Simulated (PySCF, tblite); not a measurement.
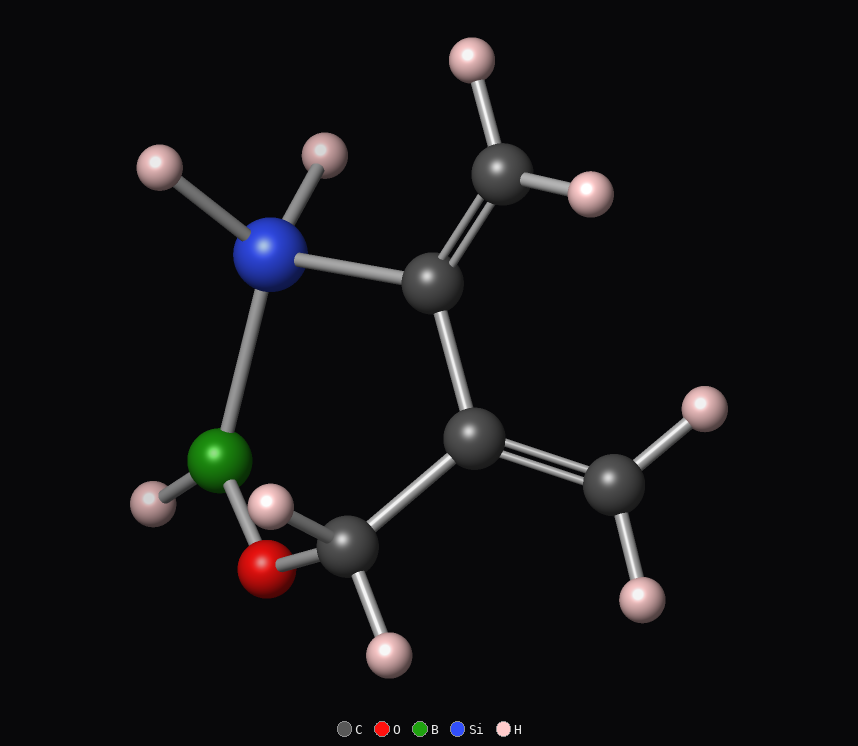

Double and triple bonds are drawn as two and three sticks.

The computed structure is the end point of a GFN2-xTB optimisation. A GFN2-xTB frequency run at this geometry shows a minimum.

Description:

Formula C5H9BOSi. SMILES: `C=C1COB[SiH2]C1=C`. Independent rings (smallest set): 1 of 6 members. Among its groups: alkene, Si–H bond, B–H bond. This geometry has C1 symmetry. Coordination: 4 C trigonal planar; 1 C tetrahedral; 1 O bent; 1 B trigonal planar; 1 Si tetrahedral.

More results for the same structure follow; atom numbers are the same in all pictures, views and colours differ.

Shape

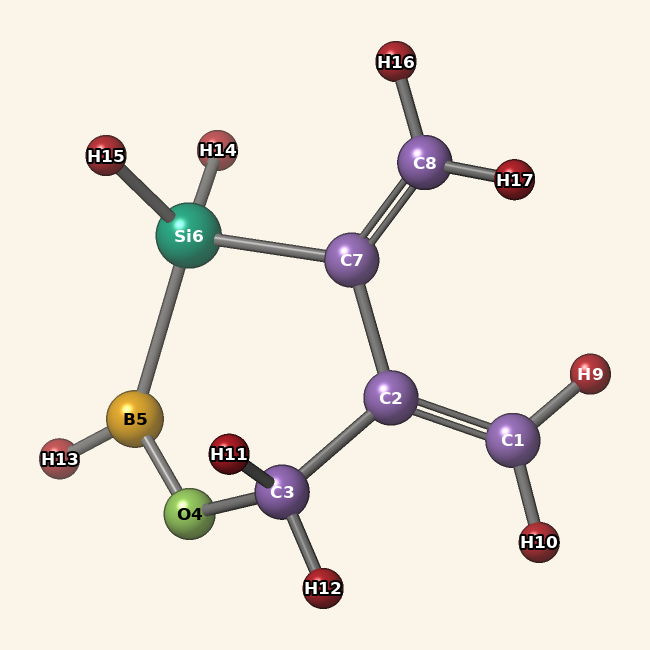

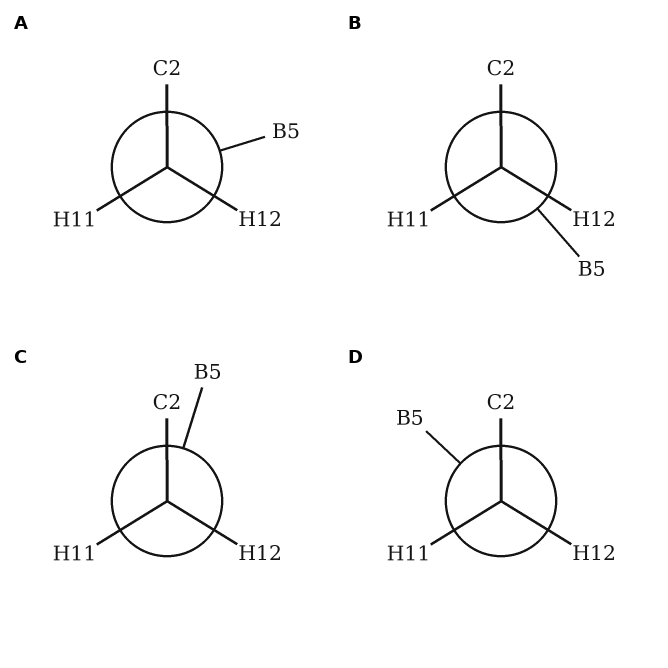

Distant atoms are faded towards the background colour. Bonds that would overlap in a projection are set slightly apart. A GFN2-xTB frequency run at this geometry shows a minimum.

Which Newman projection shows the view along C3–O4, with C3 in front?

D. The torsion angle C2–C3–O4–B5 is −47°, synclinal (gauche).

Electronic properties

A GFN2-xTB frequency run at this geometry shows a minimum. Level of theory: ωB97X-D/def2-SVPD, gas phase (PySCF 2.14.0). Excitations: vertical, linear response.

Computed properties:

- dipole moment: 1.43 D
- HOMO energy (Kohn–Sham orbital): −8.90 eV
- LUMO energy (Kohn–Sham orbital): 0.41 eV
- HOMO–LUMO gap: 9.31 eV
- mean static polarisability: 100.5 bohr³
- lowest vertical singlet excitation: 4.84 eV
- its oscillator strength: 0.003
- brightest of the 8 lowest singlets: 5.42 eV
- its oscillator strength: 0.08

Bond orders

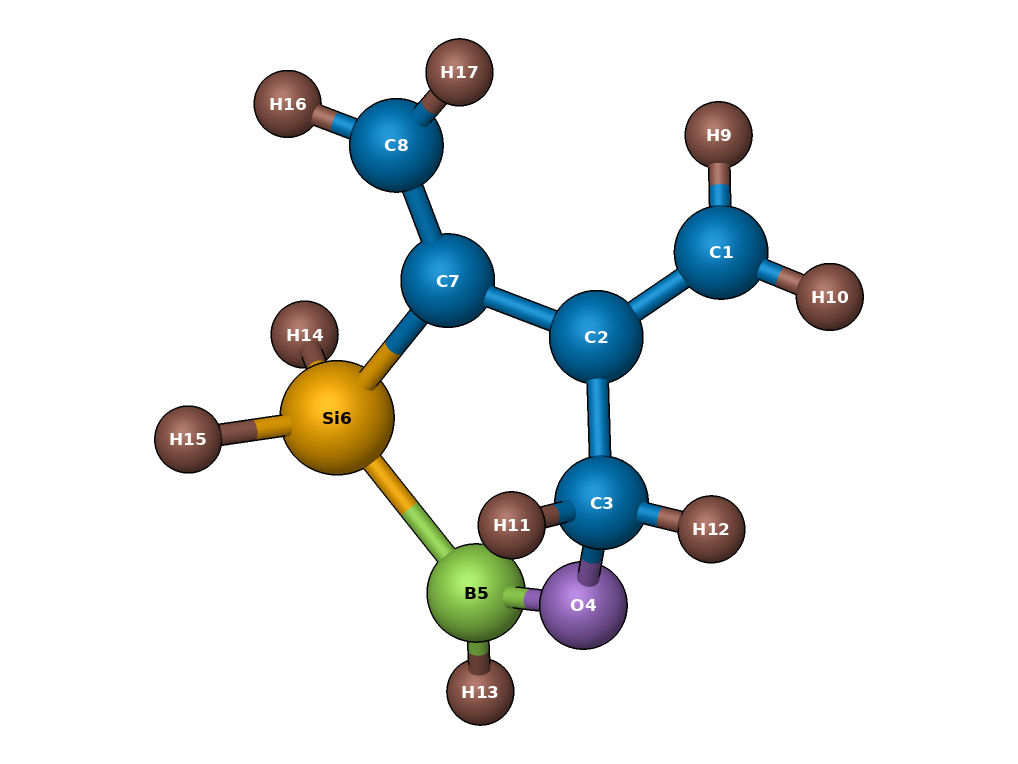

Every bond is drawn as one stick. A GFN2-xTB frequency run at this geometry shows a minimum. Computed with PBE0/pcSseg-1 (PySCF 2.14.0).

List the Mayer bond orders of C1–C2, C2–C3, C2–C7, C3–O4, O4–B5, B5–Si6, Si6–C7, C7–C8 (bonds between heavy atoms, one of each equivalent set).

```csv
bond,Mayer order,length (Å)
C1–C2,1.95,1.329
C2–C3,1.04,1.510
C2–C7,1.02,1.467
C3–O4,0.86,1.421
O4–B5,1.29,1.327
B5–Si6,0.94,1.969
Si6–C7,0.81,1.910
C7–C8,1.99,1.329
```

Ring current

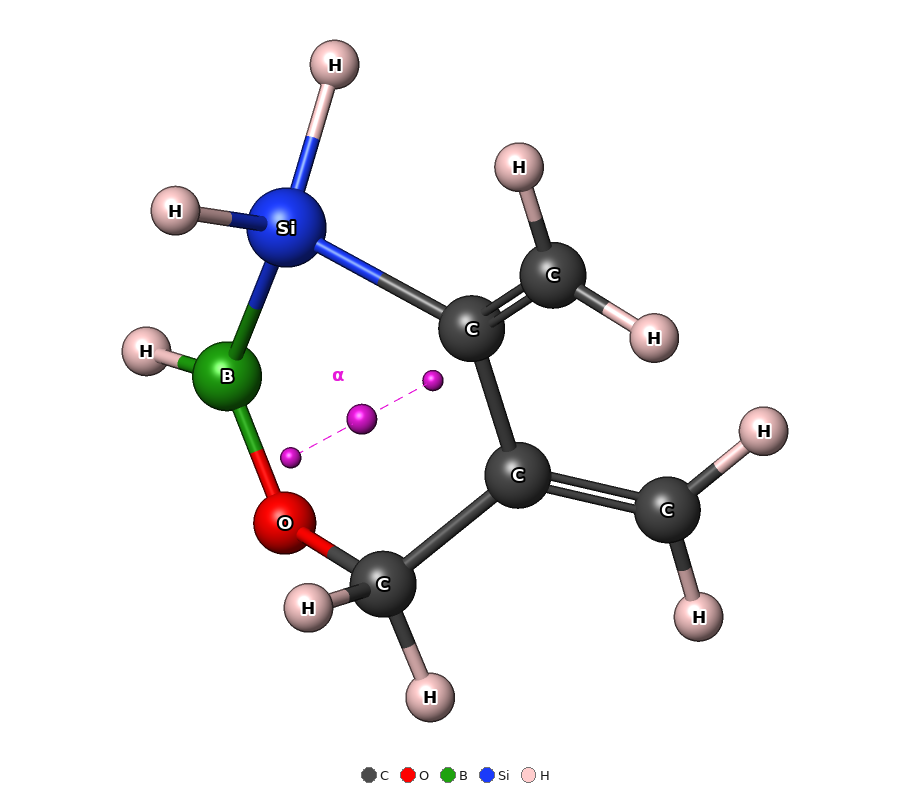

The small points mark where nucleus-independent chemical shifts (NICS) were computed: at the centre of each lettered ring and 1 Å above and below it. A GFN2-xTB frequency run at this geometry shows a minimum. Properties computed with GIAO PBE0/pcSseg-1 NMR shielding, non-relativistic, gas phase (PySCF 2.14.0).

Give NICS(0), NICS(1) and the out-of-plane component NICS(1)zz for each ring (means of the two sides).

```
ring  members  NICS(0)  NICS(1)  NICS(1)zz
   α   C3BOSi      1.2     −1.2        2.1
```

Values in ppm.

What do the values say about the ring currents?

Ring α: weak, as in a non-aromatic ring. NICS is one index among several.

The geometry is semi-empirical. Around B, Si such bond lengths and angles can be off by a tenth of an ångström or more and by several degrees, and values that hang on the shape move with them.

Wall times with 17 atoms in the input: PBE0/pcSseg-1 NMR shielding in PySCF, 66 s; TDDFT wB97X-D/def2-SVPD in PySCF, 1.7 min. They ran on one thread of Arm Neoverse N1. The times give a sense of scale, and aren't a controlled comparison. The hosts were shared, so the times are rough.
